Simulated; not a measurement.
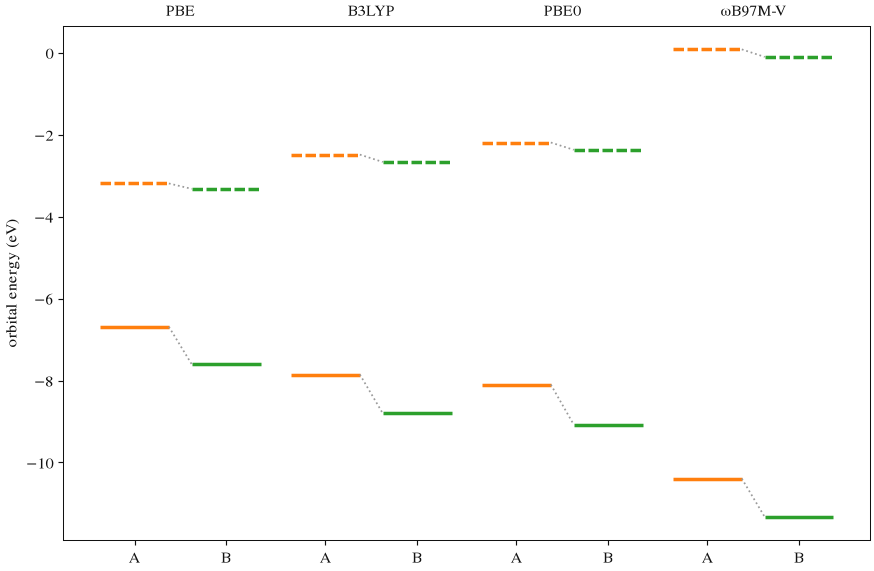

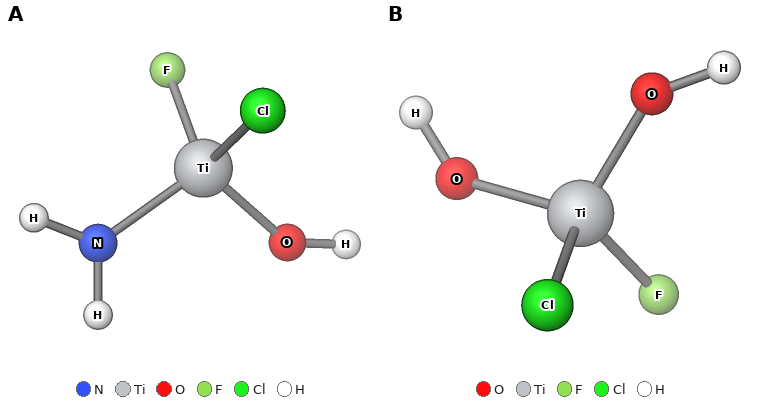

One change: A, TiNH₃OClF (SMILES [NH2][Ti@@]([OH])([F])[Cl]), becomes B, TiH₂O₂ClF (SMILES [OH][Ti]([OH])([F])[Cl]). NH₂ on Ti is replaced by OH. HOMO (solid) and LUMO (dashed) computed in def2-TZVPP at PBE0-D4/def2-TZVP geometries, both minima by their frequencies, gas phase. Empty levels above zero depend strongly on the basis.

Q: What does the change do to HOMO and LUMO?

A: PBE: the HOMO falls by 0.92 eV, the LUMO falls by 0.13 eV, and the separation goes from 3.50 to 4.28 eV. B3LYP: the HOMO falls by 0.95 eV, the LUMO falls by 0.18 eV, and the separation goes from 5.37 to 6.14 eV. PBE0: the HOMO falls by 0.98 eV, the LUMO falls by 0.18 eV, and the separation goes from 5.91 to 6.71 eV. ωB97M-V: the HOMO falls by 0.94 eV, the LUMO falls by 0.18 eV, and the separation goes from 10.47 to 11.23 eV.

Q: Do the functionals agree on the effect?

A: They agree on the direction for both levels; the HOMO shift lies between −0.98 and −0.92 eV and the LUMO shift between −0.18 and −0.13 eV, while the separations themselves differ by up to 7.0 eV between functionals.
